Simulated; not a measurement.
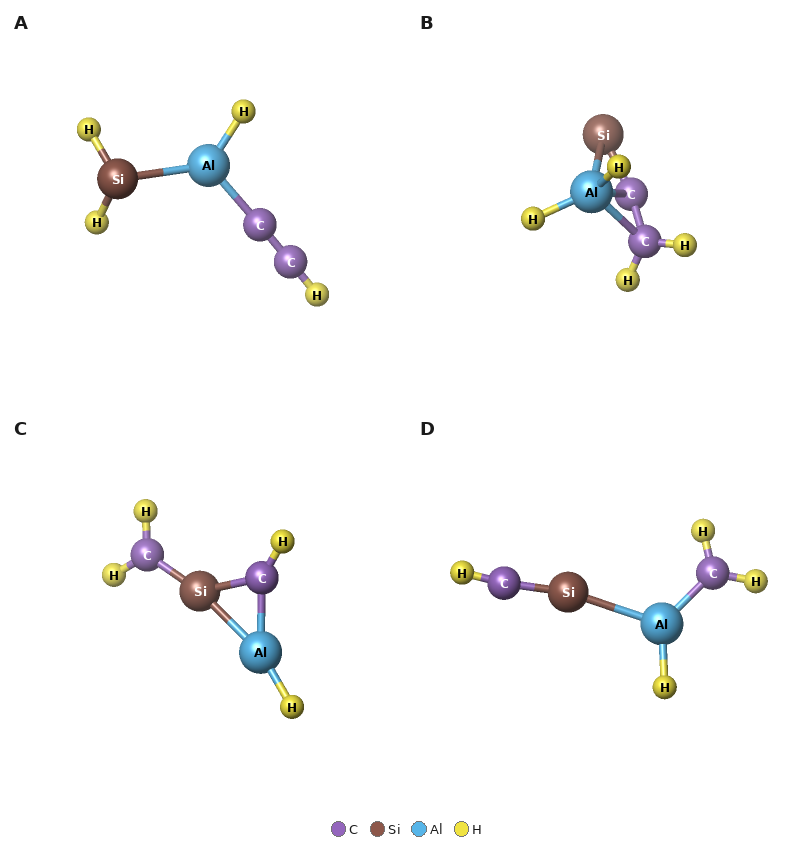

4 stationary structures of one formula. Charge −1, singlet. Geometries: PBE0-D4/def2-TZVPD. Electronic energies: PBE0-D4/def2-TZVPD, without zero-point energy. No frequency run is at hand to confirm each as a minimum. Each is one conformer, not always the lowest.

### Rank them by energy, lowest first.

B is lowest (Cs); A lies 19.4 kcal/mol above it (C1), C lies 26.1 kcal/mol above it (Cs), D lies 54.1 kcal/mol above it (Cs).

Timing: 4 timed runs behind this (PBE0-D4/def2-TZVPD; inputs of 8 atoms) needed 35 to 47 s of wall time each, on 2 threads of Arm Neoverse V1 or Arm Neoverse V2. The hosts were shared, so the times are rough. The program was a development build.
